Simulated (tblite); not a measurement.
C₄H₁₃OPSi₃: geometry relaxation (part 1 of 3)

- system: C₄H₁₃OPSi₃
- method: GFN2-xTB geometry optimisation, gas phase (tblite 0.8.0)

It belongs to a series of runs on one base structure; here: H on Si replaced by propynyl.

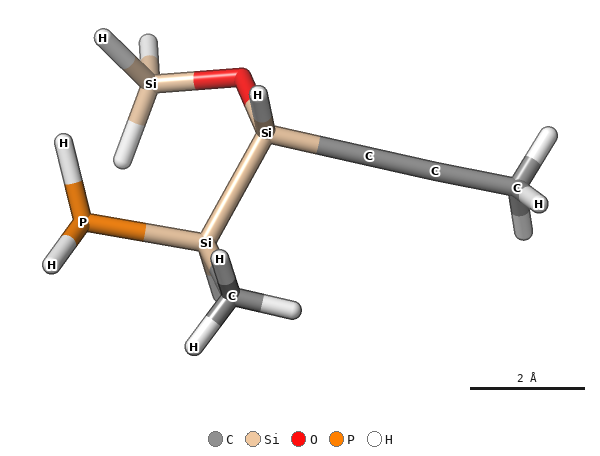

*The structure as given in the input (stick view, seen at a tilt).*

Results in brief:

```csv
quantity,value
outcome,converged
total energy,−734.6391 eV
hardware,"1 CPU thread, shared host"
wall time,4 s
peak memory,0.18 GiB
```

The input:
```
{"job": {"kind": "relax", "xc": "GFN2-xTB", "basis": "xTB"}, "charge": 0, "multiplicity": 1}
C      3.901400    -2.191600     0.207900
C      2.701600    -1.339100     0.367800
C      1.749200    -0.634100     0.515800
Si     0.280800     0.476100     0.730600
O      0.814500     2.067600     0.614600
Si    -0.307600     3.181200     0.007800
Si    -1.205900    -0.152100    -0.776700
C     -1.835200    -1.895700    -0.439000
P     -2.973900     1.148500    -0.635800
H      4.164400    -2.229600    -0.864600
H      3.682100    -3.163100     0.654200
H      4.775600    -1.761600     0.755700
H     -0.285100     0.146800     2.086800
H      0.480500     4.419700    -0.280400
H     -0.970400     2.826200    -1.224200
H     -1.211400     3.561900     1.117800
H     -0.685400    -0.146700    -2.146700
H     -2.692000    -2.127700    -1.110200
H     -1.009200    -2.605300    -0.519600
H     -2.243700    -1.922500     0.597400
H     -4.177900     0.328400    -0.568200
H     -2.963000     2.032100     0.507400
```

The first line tells a small driver script what to run in tblite; the rest is the geometry in Å.

Launched with:
```bash
OMP_NUM_THREADS=1 python <driver script> task.json out
```

Output:
```
step      E/eV     max force
  0    -733.13261    2.303
  1    -733.40987    4.280
  2    -733.72500    1.516
  3    -733.89005    1.325
  4    -734.18470    1.013
  5    -734.24575    0.656
  6    -734.30124    0.462
  7    -734.32459    0.429
  8    -734.34771    0.336
  9    -734.36757    0.391
 10    -734.39189    0.408
 11    -734.41550    0.512
 12    -734.43538    0.433
 13    -734.44864    0.227
 14    -734.45927    0.221
 15    -734.46904    0.237
 16    -734.47808    0.318
 17    -734.48598    0.261
 18    -734.49286    0.180
 19    -734.50006    0.252
 20    -734.50911    0.274
 21    -734.51948    0.305
 22    -734.52816    0.187
 23    -734.53353    0.130
 24    -734.53706    0.129
 25    -734.54064    0.189
 26    -734.54492    0.179
 27    -734.54959    0.151
 28    -734.55418    0.151
 29    -734.55861    0.154
 30    -734.56283    0.134
 31    -734.56639    0.122
 32    -734.56892    0.113
 33    -734.57069    0.090
 34    -734.57225    0.097
 35    -734.57391    0.087
 36    -734.57545    0.087
 37    -734.57647    0.056
 38    -734.57703    0.045
 39    -734.57747    0.052
 40    -734.57813    0.086
 41    -734.57916    0.106
 42    -734.58054    0.108
 43    -734.58183    0.072
 44    -734.58274    0.068
 45    -734.58342    0.064
 46    -734.58411    0.090
 47    -734.58497    0.087
 48    -734.58580    0.059
 49    -734.58635    0.056
 50    -734.58699    0.059
 51    -734.58786    0.085
 52    -734.58903    0.082
 53    -734.59013    0.061
 54    -734.59088    0.050
 55    -734.59140    0.048
 56    -734.59191    0.066
 57    -734.59253    0.068
 58    -734.59325    0.058
 59    -734.59393    0.053
 60    -734.59448    0.048
 61    -734.59501    0.062
 62    -734.59564    0.071
 63    -734.59633    0.063
 64    -734.59686    0.060
 65    -734.59724    0.048
 66    -734.59754    0.038
 67    -734.59789    0.036
 68    -734.59822    0.046
 69    -734.59858    0.039
 70    -734.59884    0.033
 71    -734.59909    0.036
 72    -734.59942    0.047
 73    -734.59993    0.053
 74    -734.60056    0.054
 75    -734.60118    0.050
 76    -734.60171    0.050
 77    -734.60223    0.047
 78    -734.60278    0.079
 79    -734.60334    0.069
 80    -734.60400    0.068
 81    -734.60484    0.059
 82    -734.60548    0.053
 83    -734.60660    0.091
 84    -734.60852    0.106
 85    -734.60926    0.248
 86    -734.61325    0.178
 87    -734.61520    0.135
 88    -734.61688    0.102
 89    -734.61754    0.075
 90    -734.61842    0.079
 91    -734.62048    0.162
 92    -734.62149    0.139
 93    -734.62247    0.088
 94    -734.62317    0.081
 95    -734.62384    0.060
 96    -734.62436    0.087
 97    -734.62493    0.060
 98    -734.62554    0.045
 99    -734.62616    0.047
100    -734.62662    0.051
101    -734.62731    0.053
102    -734.62770    0.100
103    -734.62826    0.125
104    -734.62869    0.081
105    -734.62912    0.040
106    -734.62958    0.050
107    -734.63023    0.054
108    -734.63085    0.065
109    -734.63174    0.057
110    -734.63279    0.050
111    -734.63383    0.044
112    -734.63447    0.044
113    -734.63409    0.128
114    -734.63492    0.028
115    -734.63503    0.025
116    -734.63531    0.027
117    -734.63541    0.024
118    -734.63570    0.036
119    -734.63592    0.039
120    -734.63620    0.037
121    -734.63641    0.029
122    -734.63654    0.023
123    -734.63664    0.023
124    -734.63676    0.025
125    -734.63689    0.029
126    -734.63701    0.028
127    -734.63712    0.027
128    -734.63720    0.023
129    -734.63726    0.017
130    -734.63732    0.018
131    -734.63737    0.019
132    -734.63742    0.021
133    -734.63748    0.024
134    -734.63755    0.021
135    -734.63763    0.017
136    -734.63769    0.013
137    -734.63773    0.012
138    -734.63776    0.010
139    -734.63779    0.012
140    -734.63783    0.016
141    -734.63787    0.016
142    -734.63791    0.013
143    -734.63795    0.017
144    -734.63799    0.020
145    -734.63805    0.020
146    -734.63813    0.022
147    -734.63821    0.020
148    -734.63828    0.017
149    -734.63836    0.019
150    -734.63845    0.023
151    -734.63857    0.027
152    -734.63869    0.022
153    -734.63878    0.019
154    -734.63885    0.022
155    -734.63892    0.025
156    -734.63898    0.020
157    -734.63902    0.012
158    -734.63905    0.010
159    -734.63907    0.010
160    -734.63909    0.011
161    -734.63911    0.007
```

Trajectory as extended XYZ (Å, eV, eV/Å), 22 of the 162 frames kept, from step=0 to step=161:
```
22
Properties=species:S:1:pos:R:3:forces:R:3 step=0 energy=-733.13261
C     3.9014   -2.1916    0.2079   -0.2150   0.9130   0.2070
C     2.7016   -1.3391    0.3678    1.9960  -1.1370  -0.1540
C     1.7492   -0.6341    0.5158   -0.9050   0.9880   0.2460
Si    0.2808    0.4761    0.7306    1.6850   0.3210   1.5360
O     0.8145    2.0676    0.6146   -1.9990  -0.3220  -0.7230
Si   -0.3076    3.1812    0.0078    1.5420   1.1540   0.9290
Si   -1.2059   -0.1521   -0.7767   -0.7760  -0.4020  -0.5570
C    -1.8352   -1.8957   -0.4390   -0.7360  -0.2060   0.4580
P    -2.9739    1.1485   -0.6358   -1.6020   0.9480  -0.9370
H     4.1644   -2.2296   -0.8646   -0.1820  -0.2860   0.5630
H     3.6821   -3.1631    0.6542    0.1080  -0.0100  -0.3790
H     4.7756   -1.7616    0.7557   -0.7480  -0.1520  -0.3640
H    -0.2851    0.1468    2.0868    0.3310   0.4270  -0.2240
H     0.4805    4.4197   -0.2804   -0.0500  -0.6290   0.1750
H    -0.9704    2.8262   -1.2242   -0.0410  -0.2930  -0.1380
H    -1.2114    3.5619    1.1178    0.1540  -0.2980  -0.2330
H    -0.6854   -0.1467   -2.1467   -0.1780   0.1360  -0.3050
H    -2.6920   -2.1277   -1.1102    0.8450  -0.1420   0.3960
H    -1.0092   -2.6053   -0.5196   -0.5480  -0.0860  -0.0700
H    -2.2437   -1.9225    0.5974    0.3590  -0.2080  -0.6790
H    -4.1779    0.3284   -0.5682    1.1950   0.6710   0.6990
H    -2.9630    2.0321    0.5074   -0.2330  -1.3850  -0.4480
22
Properties=species:S:1:pos:R:3:forces:R:3 step=8 energy=-734.34771
C     3.9123   -2.1845    0.2139   -0.2190   0.0000   0.0050
C     2.7590   -1.3212    0.3885    0.1400  -0.0840  -0.0260
C     1.8321   -0.5676    0.5532   -0.1580   0.1900   0.0470
Si    0.2873    0.4310    0.7764    0.1080  -0.1590   0.1000
O     0.6242    2.0235    0.5592    0.0080   0.0250   0.0180
Si   -0.2515    3.2934    0.0392   -0.1440  -0.0110   0.0180
Si   -1.3050   -0.1105   -0.8019   -0.1240  -0.1940   0.1420
C    -1.8680   -1.8966   -0.4216    0.0730  -0.0860  -0.1110
P    -3.1006    1.2806   -0.8656   -0.0260  -0.1210  -0.0490
H     4.1551   -2.2732   -0.8493    0.0080   0.0380   0.1720
H     3.6929   -3.1839    0.6102    0.0810   0.2410  -0.0550
H     4.7538   -1.7474    0.7539    0.0230  -0.1410  -0.0830
H    -0.2044    0.2465    2.1606    0.1800   0.1370  -0.0280
H     0.6109    4.4262   -0.2554    0.1830  -0.1130   0.1280
H    -0.9313    2.8226   -1.1823    0.0850   0.2200   0.0790
H    -1.2138    3.5481    1.1207    0.0920   0.1270  -0.1160
H    -0.7646   -0.1156   -2.1698   -0.0890   0.0430  -0.1910
H    -2.6578   -2.1897   -1.1015   -0.1460  -0.0710  -0.0140
H    -1.0669   -2.6269   -0.5289   -0.0100   0.1880  -0.0040
H    -2.2416   -1.9784    0.5927   -0.0890  -0.0290   0.0550
H    -4.0370    0.3800   -0.4205   -0.1580  -0.2800  -0.0960
H    -2.9954    1.7629    0.4267    0.1840   0.0770   0.0060
22
Properties=species:S:1:pos:R:3:forces:R:3 step=15 energy=-734.46904
C     3.9022   -2.1642    0.2190   -0.0040  -0.1080  -0.0190
C     2.7676   -1.2851    0.4013    0.1970  -0.1060  -0.0110
C     1.8510   -0.5205    0.5686   -0.1520   0.0360  -0.0380
Si    0.2738    0.4160    0.7835   -0.0290  -0.0620   0.0400
O     0.5733    2.0061    0.5565    0.0890   0.1120  -0.0200
Si   -0.2293    3.3203    0.0573   -0.0460   0.0980   0.0100
Si   -1.3356   -0.1419   -0.8053   -0.2110  -0.1050  -0.0220
C    -1.9159   -1.9265   -0.4318    0.1590  -0.0010  -0.0600
P    -3.1573    1.2119   -0.8994    0.1080  -0.1500   0.0620
H     4.1474   -2.2585   -0.8385   -0.0560   0.0320  -0.0310
H     3.6828   -3.1587    0.6137   -0.0710   0.0770  -0.0150
H     4.7747   -1.7782    0.7392    0.0530   0.1010   0.0720
H    -0.0922    0.3390    2.2087   -0.0270  -0.0540   0.0070
H     0.7587    4.3575   -0.1629    0.1620   0.0210   0.0680
H    -0.9068    2.9380   -1.1806   -0.0420   0.0850  -0.0870
H    -1.2022    3.6405    1.1027    0.0350   0.0840  -0.0040
H    -0.8637   -0.0924   -2.2083    0.0260  -0.0570   0.0050
H    -2.7069   -2.2577   -1.1008    0.1000   0.0370   0.0300
H    -1.0620   -2.5921   -0.5448   -0.1750  -0.0750   0.0170
H    -2.2800   -2.0214    0.5886    0.0050  -0.0200  -0.0380
H    -4.0633    0.2691   -0.4385    0.0450   0.0450   0.0400
H    -2.9267    1.7182    0.3702   -0.1660   0.0100  -0.0080
22
Properties=species:S:1:pos:R:3:forces:R:3 step=23 energy=-734.53353
C     3.9030   -2.1340    0.2249   -0.0120  -0.0820  -0.0210
C     2.7822   -1.2435    0.4119    0.0110  -0.0330  -0.0550
C     1.8163   -0.5326    0.5301   -0.0240   0.1260   0.0200
Si    0.2598    0.4279    0.7780   -0.0990  -0.0360   0.0280
O     0.5421    2.0189    0.5284   -0.0720  -0.0130  -0.0270
Si   -0.1815    3.3918    0.0521    0.0530   0.0270   0.0500
Si   -1.3452   -0.2011   -0.7948   -0.0150   0.0470  -0.0080
C    -1.9137   -1.9902   -0.4411    0.0340   0.0690  -0.0220
P    -3.1779    1.1296   -0.9031   -0.0400  -0.0460   0.0690
H     4.1236   -2.2331   -0.8364    0.0360   0.0280  -0.0520
H     3.6450   -3.1172    0.6162    0.0190  -0.0490   0.0390
H     4.7888   -1.7706    0.7410    0.0060   0.0670   0.0290
H    -0.0512    0.3453    2.2196   -0.0510  -0.0080  -0.0690
H     0.9472    4.3073   -0.0445   -0.0410   0.0250  -0.0450
H    -0.8940    3.1148   -1.2023    0.1040   0.0630   0.0390
H    -1.1554    3.7781    1.0804    0.0850   0.0050  -0.0230
H    -0.9044   -0.1406   -2.2111    0.0460  -0.0550   0.0560
H    -2.7078   -2.2776   -1.1245    0.0290  -0.0530   0.0390
H    -1.0952   -2.6979   -0.5471   -0.0890   0.0410   0.0140
H    -2.2977   -2.0640    0.5734   -0.0120  -0.1070  -0.0220
H    -4.0702    0.2012   -0.3994    0.0020  -0.0330  -0.0270
H    -3.0239    1.7069    0.3464    0.0300   0.0160  -0.0140
22
Properties=species:S:1:pos:R:3:forces:R:3 step=31 energy=-734.56639
C     3.8886   -2.1118    0.2189    0.0250  -0.0390  -0.0160
C     2.7602   -1.2274    0.3825    0.0120  -0.0050   0.0090
C     1.8202   -0.4839    0.5119   -0.1170   0.0290   0.0190
Si    0.2266    0.4145    0.7647   -0.0760   0.0650   0.0700
O     0.4623    2.0079    0.4983    0.0400   0.0500   0.0270
Si   -0.0990    3.4642    0.0693   -0.0140   0.0250   0.0150
Si   -1.3822   -0.2425   -0.7812    0.0850  -0.0450   0.0050
C    -1.9337   -2.0401   -0.4407    0.0020  -0.0380  -0.0300
P    -3.2318    1.0587   -0.8961   -0.0470  -0.0320  -0.0010
H     4.1312   -2.2105   -0.8370    0.0170  -0.0270  -0.0680
H     3.6447   -3.0938    0.6229   -0.0160  -0.0260  -0.0130
H     4.7595   -1.7281    0.7438    0.0590   0.0750   0.0540
H    -0.0818    0.3390    2.2083   -0.0140  -0.0190  -0.0780
H     1.0904    4.3057    0.0103   -0.0080  -0.0240  -0.0020
H    -0.7904    3.3151   -1.2109    0.0280  -0.0060  -0.0470
H    -1.0592    3.9068    1.0842    0.0620  -0.0140   0.0270
H    -0.8908   -0.2214   -2.1825   -0.0380   0.0060   0.0450
H    -2.7132   -2.3223   -1.1404   -0.0600  -0.0430  -0.0070
H    -1.1212   -2.7512   -0.5547    0.0370   0.0670  -0.0090
H    -2.3300   -2.1598    0.5632   -0.0300   0.0100   0.0260
H    -4.0845    0.1036   -0.3639    0.0270   0.0740   0.0160
H    -3.0762    1.6968    0.3276    0.0260  -0.0830  -0.0440
22
Properties=species:S:1:pos:R:3:forces:R:3 step=38 energy=-734.57703
C     3.8830   -2.0926    0.2143   -0.0030   0.0040  -0.0020
C     2.7450   -1.2135    0.3716   -0.0080  -0.0090  -0.0070
C     1.7981   -0.4781    0.5081   -0.0260  -0.0130  -0.0040
Si    0.2071    0.4297    0.7631   -0.0150  -0.0130  -0.0030
O     0.4406    2.0229    0.4989    0.0050  -0.0160   0.0040
Si   -0.0622    3.5026    0.0723    0.0320  -0.0150   0.0210
Si   -1.3944   -0.2729   -0.7696    0.0080   0.0130  -0.0370
C    -1.9525   -2.0700   -0.4452    0.0130  -0.0200   0.0110
P    -3.2535    1.0100   -0.9059   -0.0410   0.0090   0.0120
H     4.1373   -2.2030   -0.8396   -0.0120   0.0420  -0.0110
H     3.6439   -3.0771    0.6177   -0.0080   0.0170   0.0160
H     4.7455   -1.6938    0.7471    0.0020   0.0150   0.0000
H    -0.1073    0.3328    2.1986   -0.0200   0.0170   0.0060
H     1.1605    4.2945    0.0376    0.0230   0.0060  -0.0100
H    -0.7283    3.4054   -1.2267    0.0080  -0.0270   0.0080
H    -0.9938    3.9645    1.1022    0.0030  -0.0050   0.0050
H    -0.8998   -0.2543   -2.1661   -0.0100   0.0050  -0.0140
H    -2.7299   -2.3638   -1.1443    0.0110   0.0040  -0.0190
H    -1.1214   -2.7568   -0.5622    0.0090  -0.0360   0.0020
H    -2.3510   -2.2013    0.5566    0.0060   0.0090   0.0340
H    -4.0953    0.0725   -0.3347   -0.0060   0.0110  -0.0020
H    -3.0821    1.6616    0.3048    0.0310   0.0010  -0.0130
```

Hardware: one thread of Arm Neoverse N1. The machine was shared with other jobs.
